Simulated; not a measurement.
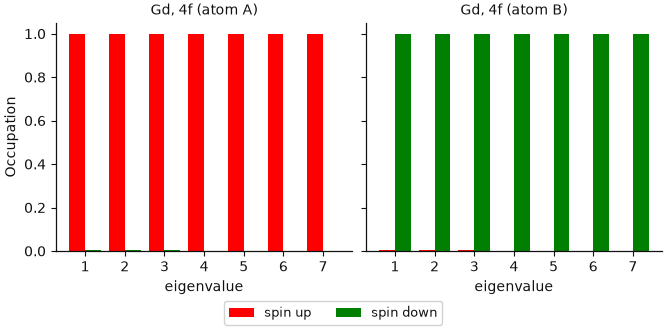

Eigenvalues of the local occupation matrix of the f shell, one panel for each unlike atom (Löwdin-orthogonalised atomic projectors). System: GdCd, space group Pm-3m (No. 221), 4 atoms in the cell, CsCl type. Computed with an electronic-structure code: DFT LDA+U, scalar-relativistic, plane waves, PAW, Ueff = 6 eV on Gd f, spin-polarised, 8×8×4 k mesh, 420 eV cutoff, Gaussian smearing of 0.05 eV.

Counting eigenvalues over 0.6 as filled, Gd (atom A) has 7 filled f states (f⁷), 7 up and 0 down; the eigenvalues sum to 7.0; Gd (atom B) has 7 filled f states (f⁷), 0 up and 7 down; the eigenvalues sum to 7.0.

The structure was built from a prototype or by substitution, so it need not be a known phase. A lower state was found for this cell. Spin-orbit coupling is left out, which matters for Gd. Open shells can settle in several states, and this one need not be the lowest.

Cost: the LDA+U single point behind this (4 atoms in its input) took 3.8 s of wall time on 4 threads of Intel Xeon Platinum 8488C (Sapphire Rapids), with a peak memory of 0.64 GiB. The host was shared, and the program was a development build.
